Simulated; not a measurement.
## Geometry relaxation of Ge

Ge (Im-3m, 1 atom in the cell), computed with DFT, PBEsol, PAW with the program's default frozen-core files, scalar-relativistic, no spin polarisation.

The structure was built on a prototype by a generator; it need not be a known phase. It belongs to a series of runs on one base structure; here: cell relaxed at zero pressure.

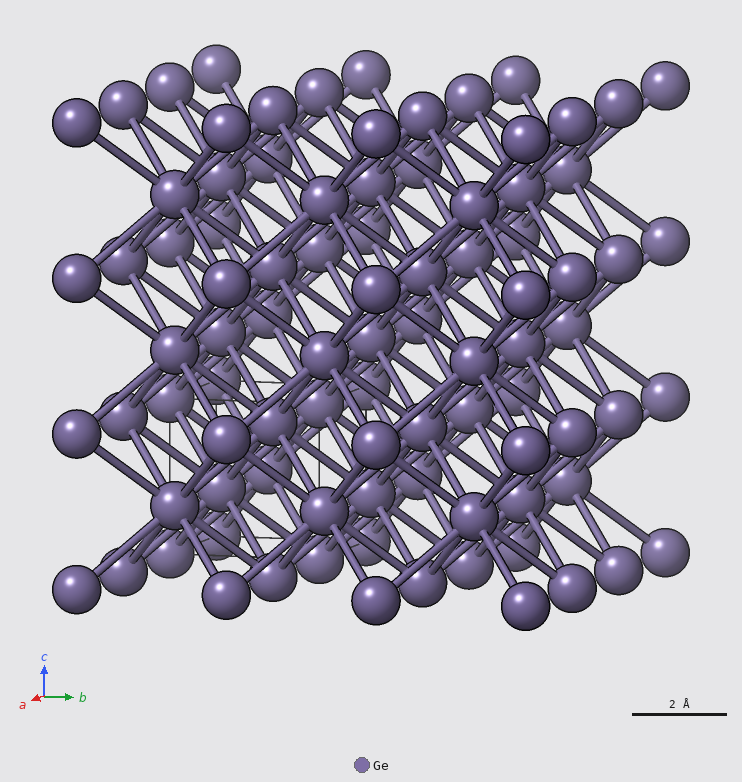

Figure 1. The input geometry (ball-and-stick view of the cell 2 times as large as that of the calculation, set on its symmetry axes, repeated 3 × 3 × 3, seen slightly off an axis). An atom can appear more than once, as a periodic image. Near neighbours in the periodic cell (some may lie outside the picture): Ge has 8 Ge at 2.91 Å.

**Input file**
```yaml
crystal:
  lattice:
    - [-1.6809877034, 1.6809877034, 1.6809877034]
    - [1.6809877034, -1.6809877034, 1.6809877034]
    - [1.6809877034, 1.6809877034, -1.6809877034]
  atoms:
    - { symbol: Ge, position: [0.0, 0.0, 0.0] }
kpoints:
  mp_grid: { grid: [20, 20, 20] }
scf:
  occupations: { method: fermi_dirac, width: 0.05 }
hamiltonian:
  xc: pbesol
  pseudopotentials: { kind: paw }
output:
  forces: true
  stress: true
relax:
  f_tol: 0.005
  max_steps: 40
  cell: {}
```

Run on 1 thread of Arm Neoverse V2, 112 GiB of memory available, shared host.

Launch command:
```bash
dft run input.yaml --threads 1 --pin off --max-ram 3584MiB --backend cpu --events-out ev --progress --plain --runs-dir out
```

**Output**
```
Engine: dft, aarch64-unknown-linux-gnu
Pseudopotentials: kind: paw
Pseudopotential: Ge, paw, valence charge 14, recommended cutoff 420 eV (normal), Ge.paw
Functional definition: PBEsol
  exchange = pbesol_x
  correlation = pbesol_c
Crystal: 1 atoms, lattice volume = 19.000 Å³
Basis set: ecut = 420 eV, 369 PW (Γ), exchange–correlation on 40×40×40 points (8 copies of the dense FFT grid, shifted against one another)
Bands: 11, of which v1, the nominal top of the filled ones, is band 7 counted from 1 (6 counted from 0)
Symmetry: 48 space group operations
Space group: Im-3m (ITA 229), of the structure as read, at distance tolerance 2.7e-5 Å
k-points: 256 of 8000
Non-local potential: Ge, projectors of the file, l = 0: 2, l = 1: 2, l = 2: 3, l = 3: 1
PAW form: soft (Blöchl's): semilocal exchange-correlation on the pseudo side does not see the compensation charge
PAW frozen core: Ge, regenerated for the run's functional, and the local potential with it (the file was generated under x = pbe(κ = 0.804, μ = 0.2195149727645171), c = pbe(β = 0.06672455060314922))
PAW one-centre angular grid: Ge, 590 points (default); XC on 64 Gauss nodes
Initial density: superposition of atomic densities (neutral atoms: chi_scale 0, normalization atom), corrected by the library's trained network
Initial wavefunctions: pseudopotential atomic-orbital guess
Functional: x = pbesol(κ = 0.804, μ = 0.12345679012345678), c = pbesol(β = 0.046)
SCF iter   1: F=—  HF=-4253.216351 eV  |F-HF|=—  |Δ(HF+E_count)|=         —  Δρ=1.37e-3  dr2=2.80e-4  ethr=1.77e-3  ⟨swp⟩=5.5  Hψ=15809  notcnv=0
preconditioner: auto → none  [metal: Δε(μ)=0.043 eV  Ē_g=26.974 eV  σ=0.050 eV  W_gap=0.21  n_scr=0 (ndim 8)  ℏωp=31.9 eV  f_vac=0.000  D(μ)=0.48/eV (n_scr^D=0)]
SCF iter   2: F=—  HF=-4253.215873 eV  |F-HF|=—  |Δ(HF+E_count)|=   4.78e-4  Δρ=4.61e-4  dr2=1.39e-5  ethr=2.00e-6  ⟨swp⟩=2.0  Hψ=6676  notcnv=0
SCF iter   3: F=—  HF=-4253.215884 eV  |F-HF|=—  |Δ(HF+E_count)|=   1.17e-5  Δρ=2.16e-4  dr2=3.00e-6  ethr=9.93e-8  ⟨swp⟩=2.0  Hψ=4554  notcnv=0
iter 4 did not close the SCF: its close was put off for the readings that it lacked (scf_convergence_deferred on its scf_iter line)
SCF iter   4: F=-4253.215888 eV  HF=-4253.215888 eV  |F-HF|=1.93e-8  |Δ(HF+E_count)|=   3.24e-6  Δρ=1.60e-5  dr2=1.94e-8  ethr=2.14e-8  ⟨swp⟩=2.0  Hψ=3284  notcnv=0
iter 5 did not close the SCF: its close was put off for the readings that it lacked (scf_convergence_deferred on its scf_iter line)
SCF iter   5: F=-4253.215888 eV  HF=-4253.215888 eV  |F-HF|=1.79e-9  |Δ(HF+E_count)|=   2.15e-8  Δρ=2.49e-6  dr2=1.02e-9  ethr=1.39e-10  ⟨swp⟩=3.0  Hψ=4634  notcnv=0
SCF iter   6: F=-4253.215888 eV  HF=-4253.215888 eV  |F-HF|=1.82e-12  |Δ(HF+E_count)|=  8.56e-10  Δρ=8.40e-8  dr2=4.90e-13  ethr=7.30e-12  ⟨swp⟩=1.0  Hψ=8402  notcnv=0
SCF 1 converged in 6 iterations: F = -4253.215888 eV  dr2 = 4.90e-13
  greatest PAW one-centre occupation: 0.998 electrons in one spin orbital (limit 2), on the Ge atom at site 0 (counted from 0), in its partial waves of l = 2
relax step   1: F+E_penalty+E_count = -4253.21588759 eV  Δ(F+E_penalty+E_count) = +0.000e0 eV  max|allowed force component| = 0.000e0 eV/Å  Δτ_max = 0.0000 Å  P = -3.022 GPa  Ω = 19.000 Å³  (6 SCF iters, dr2 threshold 1.00e-7 eV, accepted)
Crystal: 1 atoms, lattice volume = 17.882 Å³
Initial density: handed on by an earlier stage of this run
Initial wavefunctions: those handed on with the density
iter 1 solved again at ethr=8.73e-7 eV; its pass at ethr=3.10e-3 eV (dr2=1.22e-4 eV) is discarded
SCF iter   1: F=—  HF=-4253.222738 eV  |F-HF|=—  |Δ(HF+E_count)|=         —  Δρ=1.16e-3  dr2=1.28e-4  ethr=8.73e-7  ⟨swp⟩=2.3  Hψ=22422  notcnv=0
preconditioner: auto → none  [metal: Δε(μ)=0.046 eV  Ē_g=27.382 eV  σ=0.050 eV  W_gap=0.22  n_scr=0 (ndim 8)  ℏωp=32.9 eV  f_vac=0.000  D(μ)=0.36/eV (n_scr^D=0)]
SCF iter   2: F=—  HF=-4253.222791 eV  |F-HF|=—  |Δ(HF+E_count)|=   5.28e-5  Δρ=5.97e-4  dr2=2.53e-5  ethr=8.73e-7  ⟨swp⟩=2.0  Hψ=4205  notcnv=0
SCF iter   3: F=—  HF=-4253.222823 eV  |F-HF|=—  |Δ(HF+E_count)|=   3.24e-5  Δρ=7.70e-5  dr2=7.17e-7  ethr=1.81e-7  ⟨swp⟩=2.0  Hψ=4096  notcnv=0
SCF iter   4: F=-4253.222823 eV  HF=-4253.222823 eV  |F-HF|=3.15e-8  |Δ(HF+E_count)|=   6.06e-7  Δρ=1.94e-5  dr2=6.57e-8  ethr=7.14e-10  ⟨swp⟩=4.0  Hψ=9237  notcnv=0
SCF 2 converged in 4 iterations: F = -4253.222823 eV  dr2 = 6.57e-8
relax step   2: F+E_penalty+E_count = -4253.22282259 eV  Δ(F+E_penalty+E_count) = -6.935e-3 eV  max|allowed force component| = 0.000e0 eV/Å  Δτ_max = 0.0000 Å  P = +1.359 GPa  Ω = 17.882 Å³  energy of the carried Pulay correction = +2.177e-4 eV  (4 SCF iters, dr2 threshold 1.00e-7 eV, accepted)
Crystal: 1 atoms, lattice volume = 18.215 Å³
iter 1 solved again at ethr=6.73e-8 eV; its pass at ethr=3.10e-3 eV (dr2=9.43e-6 eV) is discarded
SCF iter   1: F=—  HF=-4253.224012 eV  |F-HF|=—  |Δ(HF+E_count)|=         —  Δρ=3.61e-4  dr2=1.38e-5  ethr=6.73e-8  ⟨swp⟩=2.0  Hψ=21788  notcnv=0
preconditioner: auto → none  [metal: Δε(μ)=0.044 eV  Ē_g=27.298 eV  σ=0.050 eV  W_gap=0.21  n_scr=0 (ndim 8)  ℏωp=32.6 eV  f_vac=0.000  D(μ)=0.39/eV (n_scr^D=0)]
SCF iter   2: F=—  HF=-4253.224021 eV  |F-HF|=—  |Δ(HF+E_count)|=   9.46e-6  Δρ=1.81e-4  dr2=2.56e-6  ethr=6.73e-8  ⟨swp⟩=2.8  Hψ=4165  notcnv=0
SCF iter   3: F=—  HF=-4253.224024 eV  |F-HF|=—  |Δ(HF+E_count)|=   2.48e-6  Δρ=2.46e-5  dr2=7.51e-8  ethr=7.14e-10  ⟨swp⟩=3.0  Hψ=10254  notcnv=0
SCF iter   4: F=-4253.224023 eV  HF=-4253.224023 eV  |F-HF|=1.61e-9  |Δ(HF+E_count)|=   4.60e-8  Δρ=6.55e-6  dr2=6.69e-9  ethr=5.37e-10  ⟨swp⟩=4.0  Hψ=8501  notcnv=0
SCF 3 converged in 4 iterations: F = -4253.224023 eV  dr2 = 6.69e-9
relax step   3: F+E_penalty+E_count = -4253.22402347 eV  Δ(F+E_penalty+E_count) = -1.201e-3 eV  max|allowed force component| = 0.000e0 eV/Å  Δτ_max = 0.0000 Å  P = -0.112 GPa  Ω = 18.215 Å³  energy of the carried Pulay correction = +1.516e-4 eV  (4 SCF iters, dr2 threshold 1.00e-7 eV, accepted)
Crystal: 1 atoms, lattice volume = 18.189 Å³
iter 1 solved again at ethr=4.28e-10 eV; its pass at ethr=3.10e-3 eV (dr2=6.00e-8 eV) is discarded
SCF iter   1: F=—  HF=-4253.224033 eV  |F-HF|=—  |Δ(HF+E_count)|=         —  Δρ=2.71e-5  dr2=9.41e-8  ethr=4.28e-10  ⟨swp⟩=2.0  Hψ=21020  notcnv=0
preconditioner: auto → none  [metal: Δε(μ)=0.042 eV  Ē_g=27.299 eV  σ=0.050 eV  W_gap=0.20  n_scr=0 (ndim 8)  ℏωp=32.6 eV  f_vac=0.000  D(μ)=0.39/eV (n_scr^D=0)]
SCF iter   2: F=-4253.224038 eV  HF=-4253.224038 eV  |F-HF|=6.00e-9  |Δ(HF+E_count)|=   5.11e-6  Δρ=1.28e-5  dr2=1.48e-8  ethr=2.25e-10  ⟨swp⟩=2.0  Hψ=9731  notcnv=0
SCF 4 converged in 2 iterations: F = -4253.224038 eV  dr2 = 1.48e-8
relax step   4: F+E_penalty+E_count = -4253.22403789 eV  Δ(F+E_penalty+E_count) = -1.442e-5 eV  max|allowed force component| = 0.000e0 eV/Å  Δτ_max = 0.0000 Å  P = -0.003 GPa  Ω = 18.189 Å³  energy of the carried Pulay correction = +1.566e-4 eV  (2 SCF iters, dr2 threshold 3.15e-8 eV, accepted)
Initial wavefunctions: pseudopotential atomic-orbital guess (no wavefunctions were taken with the density)
iter 1 solved again at ethr=3.95e-9 eV; its pass at ethr=3.10e-3 eV (dr2=5.53e-7 eV) is discarded
SCF iter   1: F=—  HF=-4253.223870 eV  |F-HF|=—  |Δ(HF+E_count)|=         —  Δρ=2.85e-5  dr2=5.34e-8  ethr=3.95e-9  ⟨swp⟩=3.0  Hψ=22835  notcnv=0
preconditioner: auto → none  [metal: Δε(μ)=0.042 eV  Ē_g=27.300 eV  σ=0.050 eV  W_gap=0.20  n_scr=0 (ndim 8)  ℏωp=32.6 eV  f_vac=0.000  D(μ)=0.39/eV (n_scr^D=0)]
SCF iter   2: F=—  HF=-4253.223875 eV  |F-HF|=—  |Δ(HF+E_count)|=   4.97e-6  Δρ=2.41e-5  dr2=5.54e-8  ethr=3.81e-10  ⟨swp⟩=2.0  Hψ=4553  notcnv=0
SCF iter   3: F=—  HF=-4253.223875 eV  |F-HF|=—  |Δ(HF+E_count)|=   1.80e-9  Δρ=5.03e-6  dr2=1.39e-9  ethr=3.81e-10  ⟨swp⟩=2.4  Hψ=3726  notcnv=0
SCF iter   4: F=—  HF=-4253.223875 eV  |F-HF|=—  |Δ(HF+E_count)|=  3.94e-10  Δρ=1.06e-6  dr2=9.75e-11  ethr=9.94e-12  ⟨swp⟩=2.0  Hψ=4376  notcnv=0
SCF iter   5: F=-4253.223875 eV  HF=-4253.223875 eV  |F-HF|=1.82e-12  |Δ(HF+E_count)|=  1.18e-11  Δρ=1.99e-8  dr2=2.33e-14  ethr=1.00e-12  ⟨swp⟩=4.0  Hψ=10615  notcnv=0
SCF 5 converged in 5 iterations: F = -4253.223875 eV  dr2 = 2.33e-14
relax step   5: F+E_penalty+E_count = -4253.22387496 eV  Δ(F+E_penalty+E_count) = +1.629e-4 eV  max|allowed force component| = 0.000e0 eV/Å  Δτ_max = 0.0000 Å  P = +0.000 GPa  Ω = 18.189 Å³  stress off target by 1.30e-4 GPa  SCF on the basis re-selected at this cell (its energy is not comparable with the rows above)  (5 SCF iters)
```

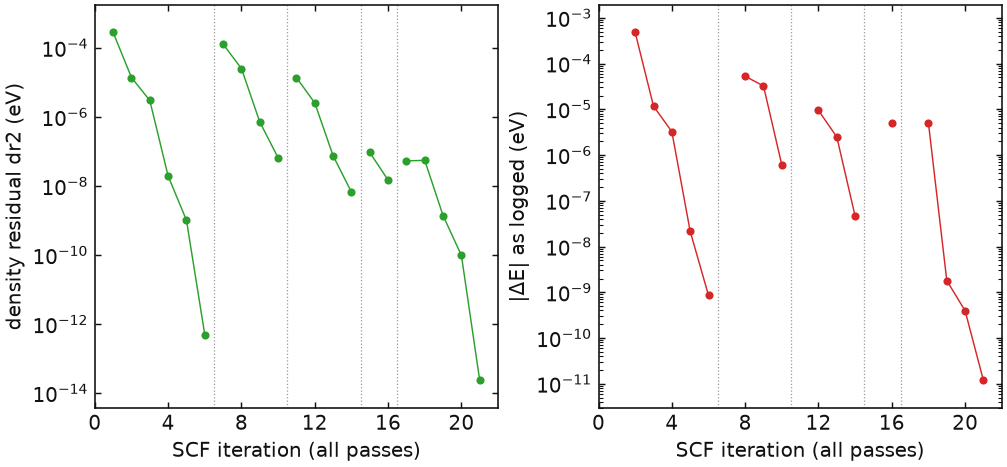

Figure 2. Convergence of the self-consistent field: density residual dr2 and size of the energy change against the SCF iteration. The dotted lines part the SCF passes of the relaxation: geometry steps, rejected trials and re-solves on a re-selected basis. The 5 passes take 2 to 6 iterations each, 21 in all.

```
basis re-selected at this cell: Δ(F+E_penalty+E_count) = +1.629e-4 eV, ΔP = +0.003 GPa vs the last step (what re-selecting the basis moved, of the pressure what is left beyond the Pulay correction that the steps carried, after the strain that the cell walked since its last selection, with what the two solves' SCF thresholds leave and, on support functions, any second-order correction that the steps lacked; it is no measure of the basis error at this ecutwfc). This SCF's stress stands 1.30e-4 GPa from its target on what of the cell is left free (relax.cell.stress_tol is 5.00e-2 GPa) and its largest allowed force component is 0.00e0 eV/Å (relax.f_tol is 5.00e-3 eV/Å): within both
SCF converged after 5 iterations
Free energy (F): -4253.223875 eV
Harris-Foulkes:  -4253.223875 eV  (|F-HF|=1.82e-12)
Internal energy: -4253.220554 eV  (E = F + TS)
E sigma→0 (E₀):  -4253.222214 eV
Entropy (-TS):   -0.003321 eV (-3.321 meV/atom)
Fermi energy:    11.513720 eV
--- Per-component energies (eV) ---
  E_band       = -107.422922
  E_kinetic    = 110.792312
  E_local      = -2098.657428  (includes V_loc(G=0)·N_el)
  E_nonlocal   = 416.861047
  E_hartree    = 917.685515
  E_xc         = -75.318750
  E_vxc        = -65.058109  (∫ρ·V_xc dr)
  E_paw        = -1975.582475  (= ΣΔE_a)
  E_vpaw       = -306.731984  (= ΣTr[D̂ρ^β])
  E_aug_tail   = 0.000204  (compensation charges beyond the density's cutoff)
  E_ewald      = -1549.918915
  E_core_change = 0.917936  (= ΣΔE_core)
  E_smearing   = -0.003321  (= −TS)
  E_closure    = 0.000000  (closes the sum)
  Σ components = -4253.223875   (vs F -4253.223875, Δ=0.00e0)
--- Forces (eV/Å), atoms counted from 1 ---
  atom   1  Ge    -0.00000000     0.00000000    -0.00000000
  max |Σ_I F_I| component: 1.23e-31 eV/Å
--- Stress (GPa, compression-positive) ---
        0.000130      -0.000000       0.000000
        0.000000       0.000130       0.000000
        0.000000       0.000000       0.000130
  P = ⅓ Tr σ = 0.0001 GPa (0.001 kbar)
--- Relaxed structure (4 steps of the walk, 4 accepted, 1 SCFs on fresh bases) ---
  F+E_penalty+E_count = -4253.22387496 eV   max|allowed force component| = 0.000e0 eV/Å   (the final SCF, on the basis selected at the relaxed cell)
  cell:  # Å, volume = 18.1889 Å³
    - [-1.6567188635648304, 1.6567188635648304, 1.6567188635648304]
    - [1.6567188635648304, -1.6567188635648304, 1.6567188635648304]
    - [1.6567188635648304, 1.6567188635648304, -1.6567188635648304]
  atoms:
    - { symbol: Ge, position: [0.0, 0.0, 0.0] }
```

**Trajectory as extended XYZ (Å, eV, eV/Å), 5 frames, from step=1 to step=5**
```
1
Lattice="-1.6810 1.6810 1.6810 1.6810 -1.6810 1.6810 1.6810 1.6810 -1.6810" Properties=species:S:1:pos:R:3:forces:R:3 step=1 energy=-4253.21589 pressure_GPa=-3.02
Ge    0.0000    0.0000    0.0000    0.0000   0.0000   0.0000
1
Lattice="-1.6474 1.6474 1.6474 1.6474 -1.6474 1.6474 1.6474 1.6474 -1.6474" Properties=species:S:1:pos:R:3:forces:R:3 step=2 energy=-4253.22282 pressure_GPa=1.36
Ge    0.0000    0.0000    0.0000    0.0000   0.0000   0.0000
1
Lattice="-1.6575 1.6575 1.6575 1.6575 -1.6575 1.6575 1.6575 1.6575 -1.6575" Properties=species:S:1:pos:R:3:forces:R:3 step=3 energy=-4253.22402 pressure_GPa=-0.11
Ge    0.0000    0.0000    0.0000    0.0000   0.0000   0.0000
1
Lattice="-1.6567 1.6567 1.6567 1.6567 -1.6567 1.6567 1.6567 1.6567 -1.6567" Properties=species:S:1:pos:R:3:forces:R:3 step=4 energy=-4253.22404 pressure_GPa=-0.00
Ge    0.0000    0.0000    0.0000    0.0000   0.0000   0.0000
1
Lattice="-1.6567 1.6567 1.6567 1.6567 -1.6567 1.6567 1.6567 1.6567 -1.6567" Properties=species:S:1:pos:R:3:forces:R:3 step=5 energy=-4253.22387 pressure_GPa=0.00
Ge    0.0000    0.0000    0.0000    0.0000   0.0000   0.0000
```

**Summary**

```csv
quantity,value
outcome,converged
space group (tolerance 0.01 Å),Im-3m (229)
electrons treated,14
free energy,−4253.2239 eV
Fermi energy,11.514 eV
pressure,0.00 GPa
final volume,18.19 Å³
largest force (length of the vector) at the end,under 0.001 eV/Å
final cell,"a = 2.870 Å, b = 2.870 Å, c = 2.870 Å, α = 109.47°, β = 109.47°, γ = 109.47°"
wall time,11 s
peak memory,0.33 GiB
```
